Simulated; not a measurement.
# Hf3F: one candidate structure, part 3 of 3

Aim: relax Hf3F from this start, Li3N type (P6/mmm, No. 191), and see where it ends.

DFT PBE, scalar-relativistic, plane waves, PAW.

**4. Relaxing cell and atoms**

Input file input.yaml:

```yaml
crystal:
  lattice:
    - [4.9627825601, 0.0, 0.0]
    - [-2.4813912801, 4.2978957705, 0.0]
    - [0.0, 0.0, 4.076932956]
  atoms:
    - { symbol: Hf, position: [0.0, 0.0, 0.5] }
    - { symbol: Hf, position: [0.3333333333, 0.6666666667, 0.0] }
    - { symbol: Hf, position: [0.6666666667, 0.3333333333, 0.0] }
    - { symbol: F, position: [0.0, 0.0, 0.0] }
basis:
  ecutwfc: 420
kpoints:
  mp_grid: { grid: [12, 12, 12] }
hamiltonian:
  xc: pbe
scf:
  occupations: { method: gaussian, width: 0.1 }
output:
  forces: true
  stress: true
  eigenvalues: true
  write_density: true
  write_potential: true
  elf: true
  volumetric_format: npy
relax:
  adjacent_minimum: "off"
  f_tol: 0.01
  max_steps: 80
  cell: { stress_tol: 0.05 }
```

Run with:

```console
dft run input.yaml --threads 1 --pin off --max-ram 2560MiB --backend cpu --events-out ev --progress --plain --runs-dir out
```

Log, shortened:

```text
Warning: RAYON_NUM_THREADS=1 ignored (pool sized by the plan → 1); use --threads N
[...]
Pseudopotentials: kind: paw
Pseudopotential: Hf, paw, valence charge 26, recommended cutoff 420 eV (normal), Hf.paw
Pseudopotential: F, paw, valence charge 7, recommended cutoff 420 eV (normal), F.paw
Functional definition: PBE
[...]
Crystal: 4 atoms, lattice volume = 86.959 Å³
[...]
  cell:  # Å, volume = 87.1158 Å³
    - [4.97117979639671, 2.8916376776457937e-11, 0.0]
    - [-2.485589898223397, 4.305167990445045, 0.0]
    - [0.0, 0.0, 4.070494581669795]
  atoms:
    - { symbol: Hf, position: [-2.783930620097099e-35, -2.3339060932595442e-35, 0.5] }
    - { symbol: Hf, position: [0.3333333333333333, 0.6666666666666669, 0.0] }
    - { symbol: Hf, position: [0.6666666666666667, 0.3333333333333334, 0.0] }
    - { symbol: F, position: [-2.597218132633586e-35, -1.9604811183362795e-35, 0.0] }
```

It took 70 s on 1 thread of Intel Xeon 6975P-C (Granite Rapids), shared host; peak memory 0.7 GiB.

Step by step:

| step | energy from step 1 (eV/cell) | largest force component (eV/Å) | pressure (GPa) | volume (Å³) |
| --- | --- | --- | --- | --- |
| 1 | 0.0000 | 0.0000 | 0.08 | 86.96 |
| 2 | 0.0004 | 0.0000 | -0.25 | 87.38 |
| 3 | -0.0001 | 0.0000 | 0.01 | 87.12 |
| 4 | -0.0003 | 0.0000 | 0.01 | 87.12 |

Step 1 is the start. Step 4 repeats the geometry before it on a plane-wave basis chosen anew for that cell, so its energy need not be comparable with the rows above.

|  | before | after | change |
| --- | --- | --- | --- |
| a (Å) | 4.963 | 4.971 | +0.2 % |
| b (Å) | 4.963 | 4.971 | +0.2 % |
| c (Å) | 4.077 | 4.070 | -0.2 % |
| volume (Å³/atom) | 21.74 | 21.78 | +0.2 % |
| shortest distance (Å) | 2.038 | 2.035 | -0.2 % |
| space group (0.01 Å) | P6/mmm | P6/mmm | same |

Forces and stress were held to the start's 24 operations: a distortion of lower symmetry was not tested.

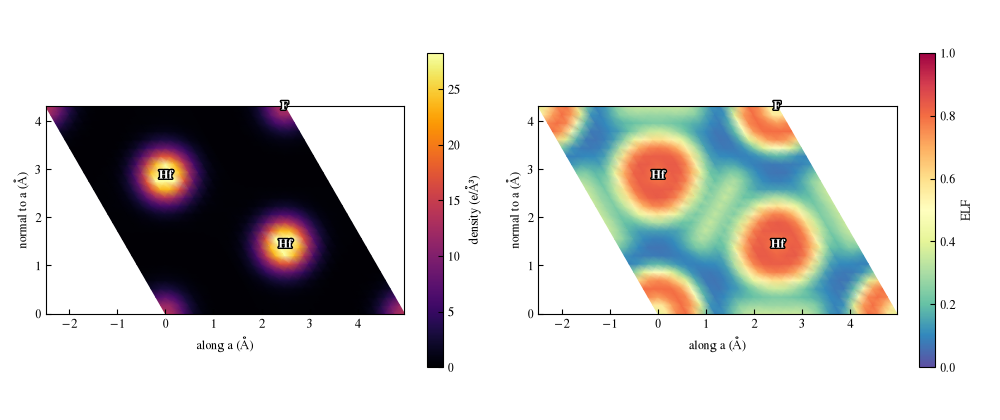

Density (left) and ELF (right) in a lattice plane of the grid's cell (edges 4.97 and 4.97 Å, at 0.000 of the third edge), which holds Hf and F. Only atoms in the plane are labelled; the density scale stops at 28.27 e/Å³. Both are smooth fields of the valence electrons: close to the nuclei they are not physical.

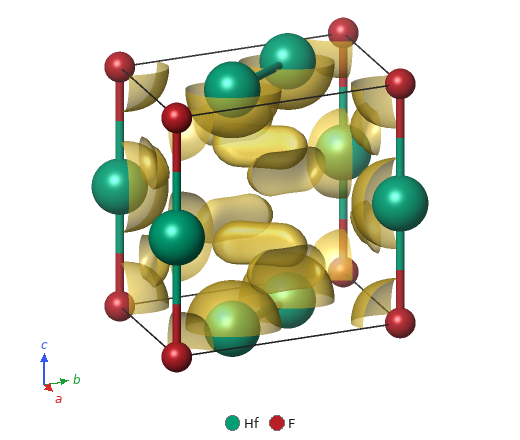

Surface of ELF = 0.55, drawn in one cell.

The highest ELF values outside the cores: 0.82 in the shell around F, 0.6 Å from F; 0.61 between the atoms, 1.9 Å from Hf.

**5. Variant: ecutwfc 58.8 Ry, pseudopotentials.kind nc, pseudopotentials.accuracy standard**

Input file input.yaml:

```yaml
crystal:
  lattice:
    - [4.9711797964, 0.0, 0.0]
    - [-2.4855898982, 4.3051679904, 0.0]
    - [0.0, 0.0, 4.0704945817]
  atoms:
    - { symbol: Hf, position: [0.0, 0.0, 0.5] }
    - { symbol: Hf, position: [0.3333333333, 0.6666666667, 0.0] }
    - { symbol: Hf, position: [0.6666666667, 0.3333333333, 0.0] }
    - { symbol: F, position: [0.0, 0.0, 0.0] }
basis:
  ecutwfc: "58.8 Ry"
kpoints:
  mp_grid: { grid: [12, 12, 12] }
hamiltonian:
  xc: pbe
  pseudopotentials: { kind: nc, accuracy: standard }
scf:
  occupations: { method: gaussian, width: 0.1 }
output:
  forces: true
  eigenvalues: true
  stress: true
```

Run with:

```console
dft run input.yaml --threads 1 --pin off --max-ram 2560MiB --backend cpu --events-out ev --progress --plain --runs-dir out
```

Log, shortened:

```text
Warning: basis.ecutwfc = 800.0147556320471 eV is below the records' recommended 1142.878222 eV, and the density's cutoff is lower with it unless basis.ecutrho_ratio is high enough to keep the records' density cutoff: compare with a run at a higher cutoff
Warning: RAYON_NUM_THREADS=1 ignored (pool sized by the plan → 1); use --threads N
[...]
Pseudopotentials: kind: nc
Pseudopotential: Hf, nc, valence charge 12, recommended cutoff 789.130201 eV (normal), Hf.nc.paw (PseudoDojo's, or run here from an input of PseudoDojo's; its table is named by hamiltonian.pseudopotentials.accuracy)
[...]
E sigma→0 (E₀):  -5273.453321 eV
Entropy (-TS):   -0.019003 eV (-4.751 meV/atom)
Fermi energy:    11.850915 eV
[...]
--- Forces (eV/Å), atoms counted from 1 ---
  atom   1  Hf    -0.00000000    -0.00000000     0.00000000
  atom   2  Hf    -0.00000000    -0.00000000     0.00000000
  atom   3  Hf     0.00000000     0.00000000    -0.00000000
  atom   4  F     -0.00000000     0.00000000     0.00000000
[...]
--- Stress (GPa, compression-positive) ---
       -0.093858       0.000000       0.000000
        0.000000      -0.093858      -0.000000
        0.000000      -0.000000      -1.007480
  P = ⅓ Tr σ = -0.3984 GPa (-3.984 kbar)
--- Band table (eV; the first three rows and the last of 133) ---
[... band rows left out ...]
[...]
```

It took 27 s on 1 thread of Intel Xeon 6975P-C (Granite Rapids), shared host; peak memory 0.71 GiB.

```tsv
run	ending	energy change	pressure (GPa)	gap (eV)	force (eV/Å)	cycles	time
step 4	converged	-	0.0	0.00	0.00	-	70 s
variant	converged	not comparable	-0.4	0.00	0.00	11	27 s
```

A change of potentials puts the total energy on another scale; the pressure goes from 0.0 to -0.4 GPa. The cutoff changed too. The cutoff is under what these potentials recommend, as the log warns, so basis error is mixed in.

**6. Results**

What follows sums up all 3 parts. Changes of volume or cell count from the first structure of part 1.

Formation energies count from the elements, computed with the same settings in runs not shown here.

| quantity | value |
| --- | --- |
| cell | a = 4.971 Å, b = 4.971 Å, c = 4.070 Å, α = 90.00°, β = 90.00°, γ = 120.00° |
| space group | P6/mmm (No. 191) |
| volume | 21.78 Å³/atom |
| gap on the mesh | none (metal) |
| formation energy from the elements | +0.056 eV/atom |

In words: The space group stayed P6/mmm, and from the first guess the volume went from 18.13 to 21.78 Å³/atom. The formation energy of +0.06 eV/atom is positive, so the elements lie lower than this structure; another structure of the compound can lie lower. Spin-orbit coupling is left out for Hf. Spin polarisation is off in the runs that give these values; a magnetic solution could lie lower.
